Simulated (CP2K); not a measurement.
# CH4FSSn (SMILES [CH3][Sn]([F])[SH]) at GFN2-xTB

Aim: the energy difference between two shapes of CH4FSSn at GFN2-xTB, from 2 runs. 

The results are computed with CP2K 2026.2.

### 1 The system as given

CH4FSSn has 8 atoms, charge 0, and is taken as a doublet. As SMILES, `[CH3][Sn]([F])[SH]`. The shape is that of a PBE0-D4/def2-TZVP optimisation. This is one conformer, not always the lowest.

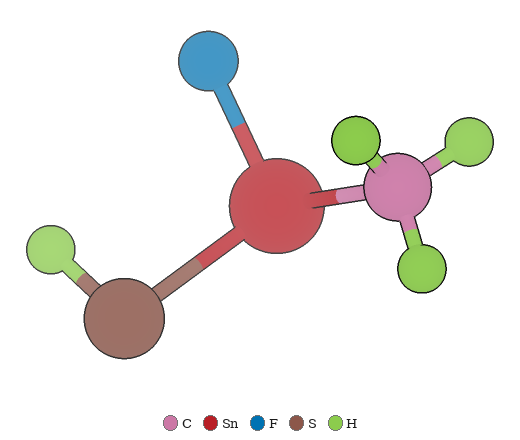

Viewed from a chosen angle; carbon pink, tin red, fluorine blue, sulfur brown, hydrogen green.

### 2 The energy at GFN2-xTB

Input file molecule.xyz:

```xyz
8

C      0.587900     1.174700    -0.623700
Sn    -0.909800     0.006200     0.421700
F     -0.136000    -0.268900     2.180400
S     -0.931500    -2.250500    -0.464200
H      0.550800     2.206800    -0.281200
H      0.398800     1.116500    -1.694800
H      1.545400     0.717400    -0.372000
H     -1.013300    -2.759300     0.777800
```

Input file mol.inp:

```
&global
  project mol
  run_type ENERGY
  print_level MEDIUM
&end global
&force_eval
  method QUICKSTEP
  &dft
    multiplicity 2
    spin_polarized T
    ! Quickstep
    &qs
      method XTB
      eps_default 1.0E-10
      &xtb
        gfn_type TBLITE
        &tblite
          method GFN2
        &end tblite
        check_atomic_charges F
      &end xtb
    &end qs
    &poisson
      periodic NONE
      poisson_solver ANALYTIC
    &end poisson
    ! self-consistent field
    &scf
      scf_guess ATOMIC
      eps_scf 1.0E-07
      max_scf 150
      added_mos 4
      &diagonalization
        algorithm STANDARD
      &end diagonalization
      &mixing
        method DIRECT_P_MIXING
        alpha 0.4
      &end mixing
      &smear ON
        method FERMI_DIRAC
        electronic_temperature [K] 300
      &end smear
    &end scf
    &print
      &moments
        periodic F
        reference COM
        max_moment 1
      &end moments
      &mo ON
        energies T
        occupation_numbers T
        ndigits 6
        &each
          qs_scf 0
        &end each
        add_last NUMERIC
      &end mo
      &hirshfeld OFF
      &end hirshfeld
    &end print
  &end dft
  ! atoms, cell and kinds
  &subsys
    ! box in angstrom
    &cell
      abc 14.6 17 15.9
      periodic NONE
    &end cell
    &topology
      coord_file_name molecule.xyz
      coord_file_format XYZ
      &center_coordinates
      &end center_coordinates
    &end topology
  &end subsys
&end force_eval
```

Command:

```console
$ OMP_NUM_THREADS=1 cp2k.psmp mol.inp > mol.out
```

Output:

```text
CP2K| version string:                                       CP2K version 2026.2
[...]
 GLOBAL| Method name                                                        CP2K
[...]
 GLOBAL| Run type                                                         ENERGY
[...]
                             - Atoms:                                          8
[...]
                             - Spherical basis functions:                     30
[...]
 Number of electrons:                                                         13
[...]
  *** SCF run converged in    52 steps ***
[...]
  Fermi energy:                                                -0.36874726146942
[...]
 TB_DIPOLE| Moment [Debye]         -0.61051076       1.82191445      -1.74988808
 TB_DIPOLE| Derivative [a.u.]       0.00000000       0.00000000       0.00000000
[...]
 ENERGY| Total FORCE_EVAL ( QS ) energy [hartree]            -14.297236979785639
[...]
```

It took 0.71 s on 1 thread of Arm Neoverse N1, shared host; peak memory 0.14 GiB.

### 3 The distorted shape

Input file molecule.xyz:

```xyz
8

C      0.540833     1.182060    -0.637853
Sn    -0.921569    -0.045237     0.431122
F     -0.110754    -0.262777     2.218422
S     -0.934159    -2.255819    -0.487050
H      0.537528     2.175547    -0.248443
H      0.419440     1.145320    -1.709497
H      1.560262     0.724012    -0.387098
H     -1.010812    -2.768368     0.776475
```

Input file gas.inp:

```
&global
  project_name gas
  run_type ENERGY
  print_level MEDIUM
&end

&force_eval
  method Quickstep
  &dft
    multiplicity 2
    uks T
    ! Quickstep
    &qs
      method XTB
      eps_default 1.0E-10
      &xtb
        gfn_type TBLITE
        &tblite
          method GFN2
        &end
        check_atomic_charges F
      &end
    &end
    ! isolated system
    &poisson
      periodic NONE
      poisson_solver ANALYTIC
    &end
    ! SCF settings
    &scf
      scf_guess ATOMIC
      eps_scf 1.0E-07
      max_scf 150
      added_mos 4
      &diagonalization
        algorithm STANDARD
      &end
      &mixing
        method DIRECT_P_MIXING
        alpha 0.4
      &end
      &smear ON
        method FERMI_DIRAC
        electronic_temperature [K] 300
      &end
    &end
    &print
      &moments
        periodic F
        reference COM
        max_moment 1
      &end
      &mo ON
        energies T
        occupation_numbers T
        ndigits 6
        &each
          qs_scf 0
        &end
        add_last NUMERIC
      &end
      &hirshfeld OFF
      &end
    &end
  &end
  ! structure
  &subsys
    ! box in angstrom
    &cell
      abc 14.6 16.9 15.9
      periodic NONE
    &end
    &topology
      coord_file_name molecule.xyz
      coord_file_format XYZ
      &center_coordinates
      &end
    &end
  &end
&end
```

Command:

```console
$ OMP_NUM_THREADS=1 cp2k.psmp -i gas.inp > gas.out 2>&1
```

Output:

```text
CP2K| version string:                                       CP2K version 2026.2
[...]
 GLOBAL| Method name                                                        CP2K
[...]
 GLOBAL| Run type                                                         ENERGY
[...]
                             - Atoms:                                          8
[...]
                             - Spherical basis functions:                     30
[...]
 Number of electrons:                                                         13
[...]
  *** SCF run converged in    54 steps ***
[...]
  Fermi energy:                                                -0.36940837000328
[...]
 TB_DIPOLE| Moment [Debye]         -0.76535878       1.60118738      -1.86468867
 TB_DIPOLE| Derivative [a.u.]       0.00000000       0.00000000       0.00000000
[...]
 ENERGY| Total FORCE_EVAL ( QS ) energy [hartree]            -14.295601957036473
[...]
```

Wall time 0.69 s (1 thread of Arm Neoverse N1, shared host); peak memory 0.14 GiB.

### 4 Results

Level: GFN2-xTB.

| quantity | value |
| --- | --- |
| first shape: total energy | -14.29724 Eh |
| first shape: dipole moment (from atomic charges alone) | 2.60 D |
| first shape: HOMO energy (highest over α and β) | -10.19 eV |
| first shape: LUMO energy (lowest over α and β) | -9.88 eV |
| distorted shape: total energy | -14.29560 Eh |
| distorted shape: dipole moment (from atomic charges alone) | 2.57 D |
| distorted shape: HOMO energy (highest over α and β) | -10.21 eV |
| distorted shape: LUMO energy (lowest over α and β) | -9.89 eV |
| energy change with the atoms displaced | 0.044 eV |

**Reading.** With the atoms displaced the energy rises by 0.04 eV (1.0 kcal/mol). The first shape isn't relaxed at this level, so the change isn't measured from a minimum. The dipole (first shape) comes from point charges on the atoms alone, without atomic dipoles, so it is partial. The dipole (distorted shape) comes from point charges on the atoms alone, without atomic dipoles, so it is partial.
